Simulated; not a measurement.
# SrP: one candidate structure, part 2 of 3

Where does SrP go from the start given, FeS type (P4/nmm, No. 129)?

DFT PBE, scalar-relativistic, plane waves, PAW.

### Step 4. Rough relaxation on the coarse mesh

File input.yaml:

```yaml
crystal:
  lattice:
    - [3.8332315881, 0.0, 0.0]
    - [0.0, 3.8332315881, 0.0]
    - [0.0, 0.0, 3.4737419338]
  atoms:
    - { symbol: Sr, position: [0.0, 0.0, 0.0] }
    - { symbol: P, position: [0.5, 0.5, 0.5] }
basis:
  ecutwfc: 420
kpoints:
  mp_grid: { grid: [4, 4, 6] }
hamiltonian:
  xc: pbe
scf:
  occupations: { method: gaussian, width: 0.1 }
  lower_state_search: "off"
output:
  forces: true
  stress: true
  eigenvalues: true
relax:
  adjacent_minimum: "off"
  f_tol: 0.04
  max_steps: 70
  cell: { stress_tol: 0.4 }
```

The run is started by

```sh
$ dft run input.yaml --threads 1 --pin off --max-ram 2560MiB --backend cpu --events-out ev --progress --plain --runs-dir out
```

The program printed:

```text
Warning: RAYON_NUM_THREADS=1 ignored (pool sized by the plan → 1); use --threads N
Engine: dft, x86_64-unknown-linux-gnu
Pseudopotentials: kind: paw
Pseudopotential: Sr, paw, valence charge 10, recommended cutoff 420 eV (normal), Sr.paw
Pseudopotential: P, paw, valence charge 5, recommended cutoff 420 eV (normal), P.paw
Functional definition: PBE
  parameter kappa = 0.804
  parameter beta = 0.06672455060314922
  exchange = pbe_x(kappa = kappa, mu = beta*pi^2/3)
  correlation = pbe_c(beta = beta)
Crystal: 2 atoms, lattice volume = 51.042 Å³
Basis set: ecut = 420 eV, 1011 PW (Γ), exchange–correlation on 54×54×48 points (8 copies of the dense FFT grid, shifted against one another)
Bands: 12, of which v1, the nominal top of the filled ones, is band 8 counted from 1 (7 counted from 0)
Symmetry: 16 space group operations
Space group: P4/mmm (ITA 123), of the structure as read, at distance tolerance 3.7e-5 Å
k-points: 24 of 96
Non-local potential: Sr, projectors of the file, l = 0: 3, l = 1: 2, l = 2: 2
Non-local potential: P, projectors of the file, l = 0: 2, l = 1: 2, l = 2: 2
PAW form: soft (Blöchl's): semilocal exchange-correlation on the pseudo side does not see the compensation charge
PAW one-centre angular grid: Sr, 110 points (default); XC on 64 Gauss nodes
PAW one-centre angular grid: P, 110 points (default); XC on 64 Gauss nodes
Initial density: superposition of atomic densities (neutral atoms: chi_scale 0, normalization atom), corrected by the library's trained network
Initial wavefunctions: pseudopotential atomic-orbital guess
Functional: x = pbe(κ = 0.804, μ = 0.2195149727645171), c = pbe(β = 0.06672455060314922)
SCF iter   1: F=—  HF=-4301.358373 eV  |F-HF|=—  |Δ(HF+E_count)|=         —  Δρ=3.88e-3  dr2=7.72e-3  ethr=1.77e-3  ⟨swp⟩=8.9  Hψ=2315  notcnv=0
preconditioner: auto → none  [insulator: Δε(μ)=0.109 eV  Ē_g=13.873 eV  σ=0.100 eV  W_gap=0.51  n_scr=6 (ndim 8)  ℏωp=18.7 eV  f_vac=0.000  D(μ)=1.88/eV (n_scr^D=18)  ε∞_Penn≈2.8]
SCF iter   2: F=—  HF=-4301.357167 eV  |F-HF|=—  |Δ(HF+E_count)|=   1.21e-3  Δρ=1.11e-3  dr2=4.63e-4  ethr=5.15e-5  ⟨swp⟩=2.3  Hψ=604  notcnv=0  defer=1
SCF iter   3: F=—  HF=-4301.357285 eV  |F-HF|=—  |Δ(HF+E_count)|=   1.19e-4  Δρ=3.86e-4  dr2=5.33e-5  ethr=3.09e-6  ⟨swp⟩=2.2  Hψ=386  notcnv=0  defer=1
SCF iter   4: F=—  HF=-4301.357299 eV  |F-HF|=—  |Δ(HF+E_count)|=   1.33e-5  Δρ=1.36e-4  dr2=6.45e-6  ethr=3.56e-7  ⟨swp⟩=2.4  Hψ=409  notcnv=0  defer=1
iter 5 did not close the SCF: its close was put off for the readings that it lacked (scf_convergence_deferred on its scf_iter line)
SCF iter   5: F=-4301.357305 eV  HF=-4301.357305 eV  |F-HF|=1.62e-8  |Δ(HF+E_count)|=   6.04e-6  Δρ=9.61e-6  dr2=3.01e-8  ethr=4.30e-8  ⟨swp⟩=2.7  Hψ=445  notcnv=0  defer=1
SCF iter   6: F=-4301.357305 eV  HF=-4301.357305 eV  |F-HF|=2.94e-10  |Δ(HF+E_count)|=   1.96e-8  Δρ=1.45e-6  dr2=9.08e-10  ethr=2.00e-10  ⟨swp⟩=6.8  Hψ=1696  notcnv=0
SCF 1 converged in 6 iterations: F = -4301.357305 eV  dr2 = 9.08e-10
relax step   1: F+E_penalty+E_count = -4301.35730469 eV  Δ(F+E_penalty+E_count) = +0.000e0 eV  max|allowed force component| = 1.578e-29 eV/Å  Δτ_max = 0.0000 Å  P = +0.104 GPa  Ω = 51.042 Å³  (6 SCF iters, dr2 threshold 1.00e-7 eV, accepted)
Crystal: 2 atoms, lattice volume = 51.131 Å³
Basis set: ecut = 420 eV, 995 PW (Γ), exchange–correlation on 54×54×48 points (8 copies of the dense FFT grid, shifted against one another)
Initial density: handed on by an earlier stage of this run
Initial wavefunctions: those handed on with the density
iter 1 solved again at ethr=7.21e-5 eV; its pass at ethr=3.10e-3 eV (dr2=1.08e-2 eV) is discarded
SCF iter   1: F=—  HF=-4301.377267 eV  |F-HF|=—  |Δ(HF+E_count)|=         —  Δρ=4.45e-3  dr2=1.09e-2  ethr=7.21e-5  ⟨swp⟩=2.1  Hψ=2500  notcnv=0
preconditioner: auto → none  [metal: Δε(μ)=0.042 eV  Ē_g=13.860 eV  σ=0.100 eV  W_gap=0.23  n_scr=6 (ndim 8)  ℏωp=18.7 eV  f_vac=0.000  D(μ)=2.52/eV (n_scr^D=26)]
SCF iter   2: F=—  HF=-4301.374125 eV  |F-HF|=—  |Δ(HF+E_count)|=   3.14e-3  Δρ=8.70e-4  dr2=2.61e-4  ethr=7.21e-5  ⟨swp⟩=2.1  Hψ=366  notcnv=0
SCF iter   3: F=—  HF=-4301.374124 eV  |F-HF|=—  |Δ(HF+E_count)|=   1.51e-7  Δρ=2.61e-4  dr2=2.44e-5  ethr=1.74e-6  ⟨swp⟩=2.2  Hψ=403  notcnv=0
SCF iter   4: F=—  HF=-4301.374117 eV  |F-HF|=—  |Δ(HF+E_count)|=   7.48e-6  Δρ=8.39e-5  dr2=4.66e-6  ethr=1.63e-7  ⟨swp⟩=2.3  Hψ=380  notcnv=0
SCF iter   5: F=-4301.374117 eV  HF=-4301.374117 eV  |F-HF|=1.75e-8  |Δ(HF+E_count)|=   9.62e-8  Δρ=7.78e-6  dr2=1.70e-8  ethr=1.33e-9  ⟨swp⟩=6.6  Hψ=1868  notcnv=0
SCF 2 converged in 5 iterations: F = -4301.374117 eV  dr2 = 1.70e-8
relax step   2: F+E_penalty+E_count = -4301.37411699 eV  Δ(F+E_penalty+E_count) = -1.681e-2 eV  max|allowed force component| = 3.747e-30 eV/Å  Δτ_max = 0.0000 Å  P = +0.293 GPa  Ω = 51.131 Å³  energy of the carried Pulay correction = -7.873e-6 eV  (5 SCF iters, dr2 threshold 2.00e-7 eV, accepted)
Crystal: 2 atoms, lattice volume = 51.423 Å³
Basis set: ecut = 420 eV, 1021 PW (Γ), exchange–correlation on 54×54×48 points (8 copies of the dense FFT grid, shifted against one another)
iter 1 solved again at ethr=1.00e-4 eV; its pass at ethr=3.10e-3 eV (dr2=1.50e-2 eV) is discarded
SCF iter   1: F=—  HF=-4301.416214 eV  |F-HF|=—  |Δ(HF+E_count)|=         —  Δρ=5.85e-3  dr2=1.51e-2  ethr=1.00e-4  ⟨swp⟩=1.8  Hψ=2670  notcnv=0
preconditioner: auto → none  [metal: Δε(μ)=0.033 eV  Ē_g=13.867 eV  σ=0.100 eV  W_gap=0.18  n_scr=6 (ndim 8)  ℏωp=18.7 eV  f_vac=0.000  D(μ)=2.16/eV (n_scr^D=18)]
SCF iter   2: F=—  HF=-4301.412908 eV  |F-HF|=—  |Δ(HF+E_count)|=   3.31e-3  Δρ=1.86e-3  dr2=1.15e-3  ethr=1.00e-4  ⟨swp⟩=2.1  Hψ=361  notcnv=0
SCF iter   3: F=—  HF=-4301.413018 eV  |F-HF|=—  |Δ(HF+E_count)|=   1.10e-4  Δρ=4.14e-4  dr2=5.88e-5  ethr=7.69e-6  ⟨swp⟩=2.1  Hψ=363  notcnv=0
SCF iter   4: F=—  HF=-4301.413081 eV  |F-HF|=—  |Δ(HF+E_count)|=   6.27e-5  Δρ=4.14e-5  dr2=1.69e-6  ethr=3.92e-7  ⟨swp⟩=2.6  Hψ=451  notcnv=0
SCF iter   5: F=-4301.413080 eV  HF=-4301.413080 eV  |F-HF|=6.38e-9  |Δ(HF+E_count)|=   5.01e-7  Δρ=1.43e-5  dr2=7.26e-8  ethr=1.33e-9  ⟨swp⟩=9.8  Hψ=1839  notcnv=0
SCF 3 converged in 5 iterations: F = -4301.413080 eV  dr2 = 7.26e-8
relax step   3: F+E_penalty+E_count = -4301.41308031 eV  Δ(F+E_penalty+E_count) = -3.896e-2 eV  max|allowed force component| = 1.775e-30 eV/Å  Δτ_max = 0.0000 Å  P = +0.206 GPa  Ω = 51.423 Å³  energy of the carried Pulay correction = -3.041e-5 eV  (5 SCF iters, dr2 threshold 2.00e-7 eV, accepted)
Crystal: 2 atoms, lattice volume = 51.504 Å³
Basis set: ecut = 420 eV, 1013 PW (Γ), exchange–correlation on 54×54×48 points (8 copies of the dense FFT grid, shifted against one another)
iter 1 solved again at ethr=2.70e-4 eV; its pass at ethr=3.10e-3 eV (dr2=4.06e-2 eV) is discarded
SCF iter   1: F=—  HF=-4301.512401 eV  |F-HF|=—  |Δ(HF+E_count)|=         —  Δρ=9.58e-3  dr2=4.06e-2  ethr=2.70e-4  ⟨swp⟩=1.3  Hψ=2606  notcnv=0
preconditioner: auto → none  [insulator: Δε(μ)=0.140 eV  Ē_g=13.866 eV  σ=0.100 eV  W_gap=0.51  n_scr=6 (ndim 8)  ℏωp=18.7 eV  f_vac=0.000  D(μ)=0.38/eV (n_scr^D=0)  ε∞_Penn≈2.8]
SCF iter   2: F=—  HF=-4301.501908 eV  |F-HF|=—  |Δ(HF+E_count)|=   1.05e-2  Δρ=3.61e-3  dr2=4.60e-3  ethr=2.70e-4  ⟨swp⟩=2.3  Hψ=383  notcnv=0
SCF iter   3: F=—  HF=-4301.501482 eV  |F-HF|=—  |Δ(HF+E_count)|=   4.26e-4  Δρ=4.87e-4  dr2=9.78e-5  ethr=3.07e-5  ⟨swp⟩=2.0  Hψ=356  notcnv=0
SCF iter   4: F=—  HF=-4301.501541 eV  |F-HF|=—  |Δ(HF+E_count)|=   5.92e-5  Δρ=6.20e-5  dr2=3.41e-6  ethr=6.52e-7  ⟨swp⟩=2.4  Hψ=405  notcnv=0
SCF iter   5: F=-4301.501541 eV  HF=-4301.501541 eV  |F-HF|=1.45e-7  |Δ(HF+E_count)|=   6.47e-7  Δρ=2.02e-5  dr2=1.32e-7  ethr=1.33e-9  ⟨swp⟩=10.7  Hψ=1951  notcnv=0
SCF 4 converged in 5 iterations: F = -4301.501541 eV  dr2 = 1.32e-7
relax step   4: F+E_penalty+E_count = -4301.50154075 eV  Δ(F+E_penalty+E_count) = -8.846e-2 eV  max|allowed force component| = 4.930e-32 eV/Å  Δτ_max = 0.0000 Å  P = -0.294 GPa  Ω = 51.504 Å³  energy of the carried Pulay correction = -4.214e-5 eV  (5 SCF iters, dr2 threshold 2.00e-7 eV, accepted)
Crystal: 2 atoms, lattice volume = 50.689 Å³
Basis set: ecut = 420 eV, 969 PW (Γ), exchange–correlation on 54×54×48 points (8 copies of the dense FFT grid, shifted against one another)
iter 1 solved again at ethr=6.84e-6 eV; its pass at ethr=3.10e-3 eV (dr2=1.03e-3 eV) is discarded
SCF iter   1: F=—  HF=-4301.574006 eV  |F-HF|=—  |Δ(HF+E_count)|=         —  Δρ=1.96e-3  dr2=1.19e-3  ethr=6.84e-6  ⟨swp⟩=2.7  Hψ=2912  notcnv=0
preconditioner: auto → none  [insulator: Δε(μ)=0.736 eV  Ē_g=13.902 eV  σ=0.100 eV  W_gap=0.55  n_scr=6 (ndim 8)  ℏωp=18.8 eV  f_vac=0.000  D(μ)=0.31/eV (n_scr^D=0)  ε∞_Penn≈2.8]
SCF iter   2: F=—  HF=-4301.574529 eV  |F-HF|=—  |Δ(HF+E_count)|=   5.23e-4  Δρ=9.86e-4  dr2=2.91e-4  ethr=6.84e-6  ⟨swp⟩=2.1  Hψ=406  notcnv=0
SCF iter   3: F=—  HF=-4301.574809 eV  |F-HF|=—  |Δ(HF+E_count)|=   2.80e-4  Δρ=1.55e-4  dr2=1.99e-5  ethr=1.94e-6  ⟨swp⟩=2.9  Hψ=482  notcnv=0
SCF iter   4: F=—  HF=-4301.574774 eV  |F-HF|=—  |Δ(HF+E_count)|=   3.41e-5  Δρ=4.35e-5  dr2=9.63e-7  ethr=1.33e-7  ⟨swp⟩=2.5  Hψ=435  notcnv=0
SCF iter   5: F=-4301.574774 eV  HF=-4301.574774 eV  |F-HF|=1.06e-8  |Δ(HF+E_count)|=   5.09e-8  Δρ=7.60e-6  dr2=2.31e-8  ethr=1.33e-9  ⟨swp⟩=8.6  Hψ=1702  notcnv=0
SCF 5 converged in 5 iterations: F = -4301.574774 eV  dr2 = 2.31e-8
relax step   5: F+E_penalty+E_count = -4301.57477449 eV  Δ(F+E_penalty+E_count) = -7.323e-2 eV  max|allowed force component| = 1.578e-30 eV/Å  Δτ_max = 0.0000 Å  P = -0.343 GPa  Ω = 50.689 Å³  energy of the carried Pulay correction = -7.676e-6 eV  (5 SCF iters, dr2 threshold 2.00e-7 eV, accepted)
Crystal: 2 atoms, lattice volume = 49.990 Å³
Basis set: ecut = 420 eV, 953 PW (Γ), exchange–correlation on 54×54×48 points (8 copies of the dense FFT grid, shifted against one another)
iter 1 solved again at ethr=1.03e-6 eV; its pass at ethr=3.10e-3 eV (dr2=1.55e-4 eV) is discarded
SCF iter   1: F=—  HF=-4301.575591 eV  |F-HF|=—  |Δ(HF+E_count)|=         —  Δρ=3.72e-4  dr2=5.85e-5  ethr=1.03e-6  ⟨swp⟩=3.2  Hψ=2557  notcnv=0
preconditioner: auto → none  [insulator: Δε(μ)=0.767 eV  Ē_g=13.933 eV  σ=0.100 eV  W_gap=0.57  n_scr=6 (ndim 8)  ℏωp=18.9 eV  f_vac=0.000  D(μ)=0.32/eV (n_scr^D=0)  ε∞_Penn≈2.8]
SCF iter   2: F=—  HF=-4301.575554 eV  |F-HF|=—  |Δ(HF+E_count)|=   3.68e-5  Δρ=1.70e-4  dr2=8.68e-6  ethr=3.90e-7  ⟨swp⟩=2.2  Hψ=352  notcnv=0
SCF iter   3: F=—  HF=-4301.575560 eV  |F-HF|=—  |Δ(HF+E_count)|=   6.07e-6  Δρ=4.70e-5  dr2=1.00e-6  ethr=5.78e-8  ⟨swp⟩=2.5  Hψ=470  notcnv=0
SCF iter   4: F=-4301.575561 eV  HF=-4301.575561 eV  |F-HF|=5.10e-8  |Δ(HF+E_count)|=   6.08e-7  Δρ=1.36e-5  dr2=8.47e-8  ethr=1.33e-9  ⟨swp⟩=9.2  Hψ=1708  notcnv=0
SCF 6 converged in 4 iterations: F = -4301.575561 eV  dr2 = 8.47e-8
relax step   6: F+E_penalty+E_count = -4301.57556102 eV  Δ(F+E_penalty+E_count) = -7.865e-4 eV  max|allowed force component| = 2.958e-31 eV/Å  Δτ_max = 0.0000 Å  P = +0.262 GPa  Ω = 49.990 Å³  energy of the carried Pulay correction = +2.888e-5 eV  (4 SCF iters, dr2 threshold 2.00e-7 eV, accepted)
Basis set: ecut = 420 eV, 953 PW (Γ), exchange–correlation on 48×48×60 points (8 copies of the dense FFT grid, shifted against one another)
Initial wavefunctions: pseudopotential atomic-orbital guess (no wavefunctions were taken with the density)
iter 1 solved again at ethr=4.92e-7 eV; its pass at ethr=3.10e-3 eV (dr2=7.38e-5 eV) is discarded
SCF iter   1: F=—  HF=-4301.578527 eV  |F-HF|=—  |Δ(HF+E_count)|=         —  Δρ=2.41e-4  dr2=3.42e-6  ethr=4.92e-7  ⟨swp⟩=4.2  Hψ=3333  notcnv=0
preconditioner: auto → none  [insulator: Δε(μ)=0.766 eV  Ē_g=13.934 eV  σ=0.100 eV  W_gap=0.57  n_scr=6 (ndim 8)  ℏωp=18.9 eV  f_vac=0.000  D(μ)=0.32/eV (n_scr^D=0)  ε∞_Penn≈2.8]
SCF iter   2: F=—  HF=-4301.578531 eV  |F-HF|=—  |Δ(HF+E_count)|=   3.68e-6  Δρ=1.24e-4  dr2=8.44e-7  ethr=2.28e-8  ⟨swp⟩=2.0  Hψ=377  notcnv=0
SCF iter   3: F=—  HF=-4301.578542 eV  |F-HF|=—  |Δ(HF+E_count)|=   1.12e-5  Δρ=9.54e-6  dr2=6.41e-8  ethr=5.63e-9  ⟨swp⟩=2.0  Hψ=382  notcnv=0
SCF iter   4: F=-4301.578542 eV  HF=-4301.578542 eV  |F-HF|=6.03e-10  |Δ(HF+E_count)|=   2.82e-9  Δρ=1.55e-6  dr2=5.53e-10  ethr=8.53e-12  ⟨swp⟩=7.2  Hψ=1811  notcnv=0
SCF 7 converged in 4 iterations: F = -4301.578542 eV  dr2 = 5.53e-10
relax step   7: F+E_penalty+E_count = -4301.57854199 eV  Δ(F+E_penalty+E_count) = -2.981e-3 eV  max|allowed force component| = 1.528e-30 eV/Å  Δτ_max = 0.0000 Å  P = +0.343 GPa  Ω = 49.990 Å³  stress off target by 5.05e-1 GPa  SCF on the basis re-selected at this cell (its energy is not comparable with the rows above)  (4 SCF iters)
basis re-selected at this cell: Δ(F+E_penalty+E_count) = -2.981e-3 eV, ΔP = +0.081 GPa vs the last step (what re-selecting the basis moved, of the pressure what is left beyond the Pulay correction that the steps carried, after the strain that the cell walked since its last selection, with what the two solves' SCF thresholds leave and, on support functions, any second-order correction that the steps lacked; it is no measure of the basis error at this ecutwfc). The dense FFT grid was sized anew with the basis: this SCF ran on 24×24×30 points, the steps before it on 27×27×24, so part of this shift can come from that change (see relax.cell in the input reference). This SCF's stress stands 5.05e-1 GPa from its target on what of the cell is left free (relax.cell.stress_tol is 4.00e-1 GPa) and its largest allowed force component is 1.53e-30 eV/Å (relax.f_tol is 4.00e-2 eV/Å): not within both, so this SCF does not close the relaxation
Crystal: 2 atoms, lattice volume = 50.315 Å³
iter 1 solved again at ethr=1.03e-7 eV; its pass at ethr=3.10e-3 eV (dr2=1.54e-5 eV) is discarded
SCF iter   1: F=—  HF=-4301.578918 eV  |F-HF|=—  |Δ(HF+E_count)|=         —  Δρ=1.28e-4  dr2=1.28e-5  ethr=1.03e-7  ⟨swp⟩=3.2  Hψ=2486  notcnv=0
preconditioner: auto → none  [insulator: Δε(μ)=0.771 eV  Ē_g=13.921 eV  σ=0.100 eV  W_gap=0.57  n_scr=6 (ndim 8)  ℏωp=18.9 eV  f_vac=0.000  D(μ)=0.33/eV (n_scr^D=0)  ε∞_Penn≈2.8]
SCF iter   2: F=—  HF=-4301.578902 eV  |F-HF|=—  |Δ(HF+E_count)|=   1.69e-5  Δρ=5.83e-5  dr2=1.43e-6  ethr=8.51e-8  ⟨swp⟩=2.0  Hψ=357  notcnv=0
SCF iter   3: F=-4301.578902 eV  HF=-4301.578902 eV  |F-HF|=8.24e-8  |Δ(HF+E_count)|=   3.74e-7  Δρ=1.89e-5  dr2=1.65e-7  ethr=1.33e-9  ⟨swp⟩=9.8  Hψ=1732  notcnv=0
SCF 8 converged in 3 iterations: F = -4301.578902 eV  dr2 = 1.65e-7
relax step   8: F+E_penalty+E_count = -4301.57890198 eV  Δ(F+E_penalty+E_count) = -3.600e-4 eV  max|allowed force component| = 7.889e-31 eV/Å  Δτ_max = 0.0000 Å  P = +0.005 GPa  Ω = 50.315 Å³  energy of the carried Pulay correction = -1.703e-5 eV  (3 SCF iters, dr2 threshold 2.00e-7 eV, accepted)
iter 1 solved again at ethr=4.52e-7 eV; its pass at ethr=3.10e-3 eV (dr2=6.79e-5 eV) is discarded
SCF iter   1: F=—  HF=-4301.578927 eV  |F-HF|=—  |Δ(HF+E_count)|=         —  Δρ=1.88e-5  dr2=1.58e-7  ethr=4.52e-7  ⟨swp⟩=4.2  Hψ=3328  notcnv=0
preconditioner: auto → none  [insulator: Δε(μ)=0.772 eV  Ē_g=13.920 eV  σ=0.100 eV  W_gap=0.58  n_scr=6 (ndim 8)  ℏωp=18.9 eV  f_vac=0.000  D(μ)=0.33/eV (n_scr^D=0)  ε∞_Penn≈2.8]
SCF iter   2: F=—  HF=-4301.578915 eV  |F-HF|=—  |Δ(HF+E_count)|=   1.18e-5  Δρ=1.01e-5  dr2=3.76e-8  ethr=1.06e-9  ⟨swp⟩=2.8  Hψ=509  notcnv=0
SCF iter   3: F=—  HF=-4301.578915 eV  |F-HF|=—  |Δ(HF+E_count)|=   4.85e-8  Δρ=2.90e-6  dr2=5.44e-9  ethr=2.51e-10  ⟨swp⟩=2.2  Hψ=422  notcnv=0
SCF iter   4: F=-4301.578915 eV  HF=-4301.578915 eV  |F-HF|=1.55e-11  |Δ(HF+E_count)|=   1.97e-9  Δρ=3.71e-7  dr2=9.22e-11  ethr=8.53e-12  ⟨swp⟩=8.6  Hψ=1468  notcnv=0
SCF 9 converged in 4 iterations: F = -4301.578915 eV  dr2 = 9.22e-11
relax step   9: F+E_penalty+E_count = -4301.57891542 eV  Δ(F+E_penalty+E_count) = -1.343e-5 eV  max|allowed force component| = 0.000e0 eV/Å  Δτ_max = 0.0000 Å  P = +0.006 GPa  Ω = 50.315 Å³  stress off target by 2.96e-2 GPa  SCF on the basis re-selected at this cell (its energy is not comparable with the rows above)  (4 SCF iters)
basis re-selected at this cell: Δ(F+E_penalty+E_count) = -1.343e-5 eV, ΔP = +0.001 GPa vs the last step (what re-selecting the basis moved, of the pressure what is left beyond the Pulay correction that the steps carried, after the strain that the cell walked since its last selection, with what the two solves' SCF thresholds leave and, on support functions, any second-order correction that the steps lacked; it is no measure of the basis error at this ecutwfc). This SCF's stress stands 2.96e-2 GPa from its target on what of the cell is left free (relax.cell.stress_tol is 4.00e-1 GPa) and its largest allowed force component is 0.00e0 eV/Å (relax.f_tol is 4.00e-2 eV/Å): within both
SCF converged after 4 iterations
Free energy (F): -4301.578915 eV
Harris-Foulkes:  -4301.578915 eV  (|F-HF|=1.55e-11)
Internal energy: -4301.577277 eV  (E = F + TS)
E sigma→0 (E₀):  -4301.578096 eV
Entropy (-TS):   -0.001638 eV (-0.819 meV/atom)
Fermi energy:    8.490422 eV
--- Per-component energies (eV) ---
  E_band       = -76.594387
  E_kinetic    = 314.319632
  E_local      = -656.248448  (includes V_loc(G=0)·N_el)
  E_nonlocal   = 235.789285
  E_hartree    = 150.245380
  E_xc         = -234.803637
  E_vxc        = -222.834782  (∫ρ·V_xc dr)
  E_paw        = -3263.920705  (= ΣΔE_a)
  E_vpaw       = -48.110767  (= ΣTr[D̂ρ^β])
  E_aug_tail   = 0.000002  (compensation charges beyond the density's cutoff)
  E_ewald      = -846.958787
  E_smearing   = -0.001638  (= −TS)
  E_closure    = -0.000000  (closes the sum)
  Σ components = -4301.578915   (vs F -4301.578915, Δ=0.00e0)
--- Forces (eV/Å), atoms counted from 1 ---
  atom   1  Sr     0.00000000     0.00000000     0.00000000
  atom   2  P      0.00000000     0.00000000     0.00000000
  max |Σ_I F_I| component: 0.00e0 eV/Å
--- Stress (GPa, compression-positive) ---
       -0.005398       0.000000       0.000000
        0.000000      -0.005398       0.000000
        0.000000       0.000000       0.029590
  P = ⅓ Tr σ = 0.0063 GPa (0.063 kbar)
--- Band table (eV; the first three rows and the last of 24) ---
  k-point 0: bands = ["-26.8520", "-8.7731", "-8.6427", "-8.6427", "-1.9475", "7.6773", "8.9713", "9.0905", "9.0905", "9.5522", "12.3732", "14.0429"]
  k-point 1: bands = ["-26.8492", "-8.8501", "-8.6379", "-8.6379", "-1.7389", "6.3780", "8.9273", "8.9273", "9.7090", "10.2301", "13.1270", "14.4021"]
  k-point 2: bands = ["-26.8437", "-8.9971", "-8.6282", "-8.6282", "-1.2796", "4.9569", "8.6360", "8.6360", "10.0925", "11.9758", "14.5449", "14.8074"]
  k-point 23: bands = ["-26.7305", "-9.1707", "-9.1707", "-8.7748", "0.2146", "5.2261", "5.2261", "5.4583", "12.9238", "13.6698", "13.6698", "15.6572"]
--- Relaxed structure (7 steps of the walk, 7 accepted, 2 SCFs on fresh bases) ---
  F+E_penalty+E_count = -4301.57891542 eV   max|allowed force component| = 0.000e0 eV/Å   (the final SCF, on the basis selected at the relaxed cell)
  cell:  # Å, volume = 50.3148 Å³
    - [3.5164061121967904, 2.736522475776086e-33, 0.0]
    - [2.736522475776086e-33, 3.51640611219679, 0.0]
    - [0.0, 0.0, 4.069095073322379]
  atoms:
    - { symbol: Sr, position: [1.795794164846514e-35, 7.163550493650029e-36, 0.0] }
    - { symbol: P, position: [0.5000000000000001, 0.5, 0.5] }
```

Wall time 11 s (1 thread of Intel Xeon Platinum 8488C (Sapphire Rapids), shared host); peak memory 0.34 GiB.

The steps of the relaxation:

```
step  E - E(step 1) (eV/cell)  largest force component (eV/Å)  pressure (GPa)  volume (Å³)
   1                   0.0000                          0.0000            0.10        51.04
   2                  -0.0168                          0.0000            0.29        51.13
   3                  -0.0558                          0.0000            0.21        51.42
   4                  -0.1442                          0.0000           -0.29        51.50
   5                  -0.2175                          0.0000           -0.34        50.69
   6                  -0.2183                          0.0000            0.26        49.99
   7                  -0.2212                          0.0000            0.34        49.99
   8                  -0.2216                          0.0000            0.01        50.31
   9                  -0.2216                          0.0000            0.01        50.31
```

Step 1 is the start. Steps 7, 9 each repeat the geometry before them on a plane-wave basis chosen anew, so the energy can jump there without any move.

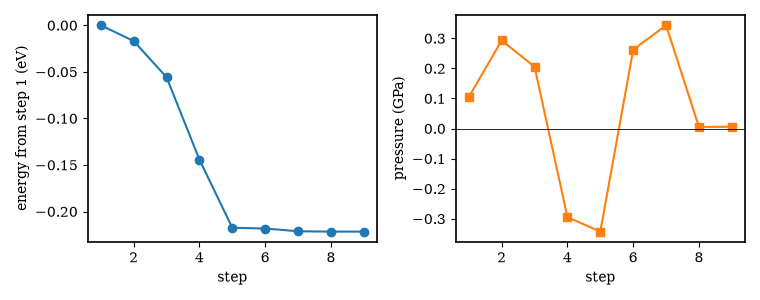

Energy and pressure along the relaxation.

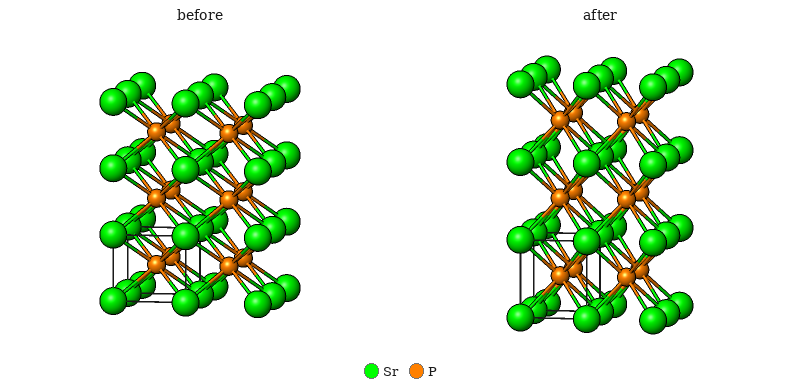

The structure before (left) and after (right) the relaxation, drawn at the same scale.

|  | before | after | change |
| --- | --- | --- | --- |
| a (Å) | 3.833 | 3.516 | -8.3 % |
| b (Å) | 3.833 | 3.516 | -8.3 % |
| c (Å) | 3.474 | 4.069 | +17.1 % |
| volume (Å³/atom) | 25.52 | 25.16 | -1.4 % |
| shortest distance (Å) | 3.219 | 3.213 | -0.2 % |
| space group (0.01 Å) | P4/mmm | P4/mmm | same |

The run keeps the 16 symmetry operations of the start, so it could not have lowered the symmetry.

[end of part 2 of 3]
